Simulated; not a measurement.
# Electron bands of In₂Se₂ bilayer in an electric field

In₂Se₂ bilayer, with a = 4.029 Å in the plane. Calculated with the PBE functional (a plane-wave cutoff of 420 eV and 12 × 12 × 1 k-points). The field stands at right angles to the layer. Each panel has its zero at its own valence-band top.

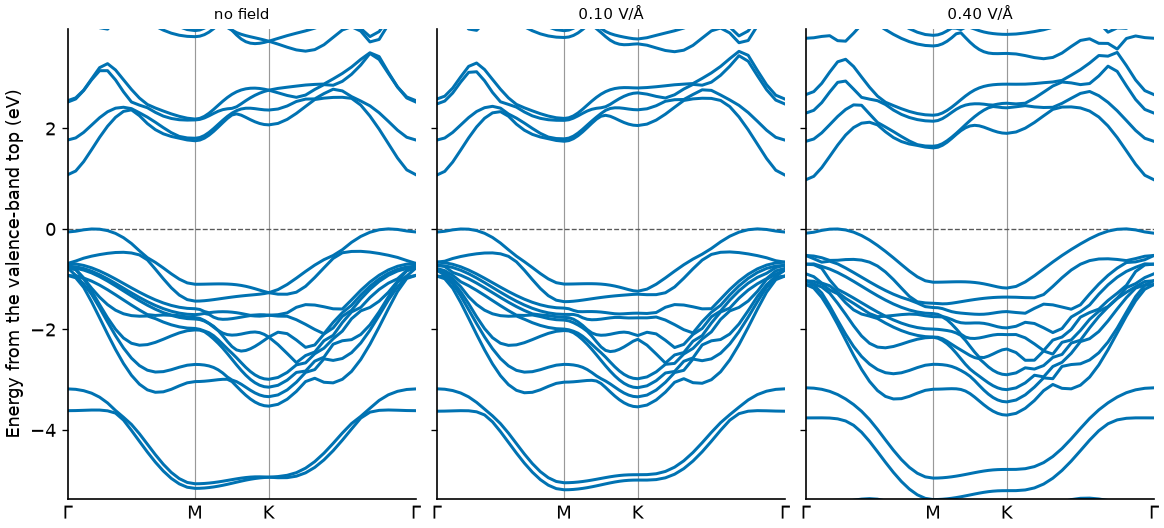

```
   field  gap on the path (eV)  smallest vertical gap (eV)                                     valence top  conduction bottom
no field                  1.08                        1.14  between Γ and K (about 19 % of the way from Γ)                  Γ
0.10 V/Å                  1.07                        1.13  between Γ and K (about 19 % of the way from Γ)                  Γ
0.40 V/Å                  0.98                        1.06  between Γ and K (about 19 % of the way from Γ)                  Γ
```

The gap on this path is largest with no field, 1.08 eV, and smallest with 0.40 V/Å, 0.98 eV. PBE as a rule gives too small a gap, so the measured one is probably larger. Spin–orbit coupling is left out.

Measured cost of the runs behind these results (PBE-D3(BJ), InSe, 8 atoms, k-mesh 12×12×1, cutoff 420 eV), all on 4 threads of Intel Xeon Platinum 8488C (Sapphire Rapids), shared host:

| run | runs | wall time |
| --- | --- | --- |
| SCF, bands and DOS | 1 | 25 s |
| SCF and bands | 2 | 26 s each |
